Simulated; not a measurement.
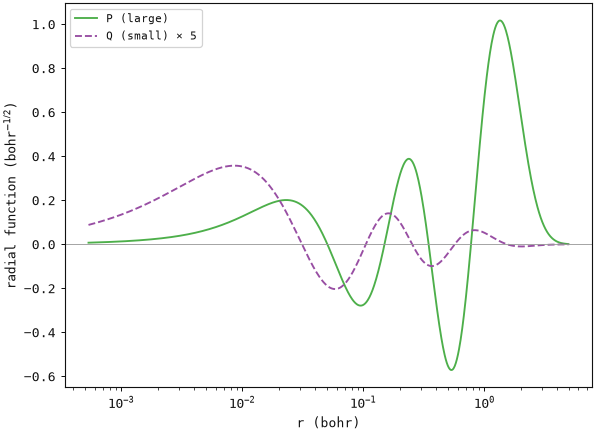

System: Pu⁷⁺ (Z = 94, 87 electrons), configuration [Xe] 4f14 5d10 5f3 6s2 6p4 (open shells shared over both j by 2j + 1). Level of theory: Dirac Kohn-Sham, PBEsol, spin-unpolarised, spherical densities, finite nucleus. Computed with the in-house radial solver.

The plot shows the large and small radial components of one occupied spinor.

Question: Which spinor (n, l, j) is it?

Answer: It is 6p1/2. The spinor has κ = 1: the large component has l = 1 and 4 radial nodes (r = 0.0504, 0.149, 0.346 and 0.776 bohr), the small one has l = 0. The small component carries 0.032 % of the norm; ⟨r⟩ = 1.44 bohr and the eigenvalue is −112.3 eV. The nodes of P give n − l − 1 and its extent picks the shell; Q has as many nodes as P for κ < 0 and one more for κ > 0.

The run behind this took 0.29 s on one thread (processor not recorded).
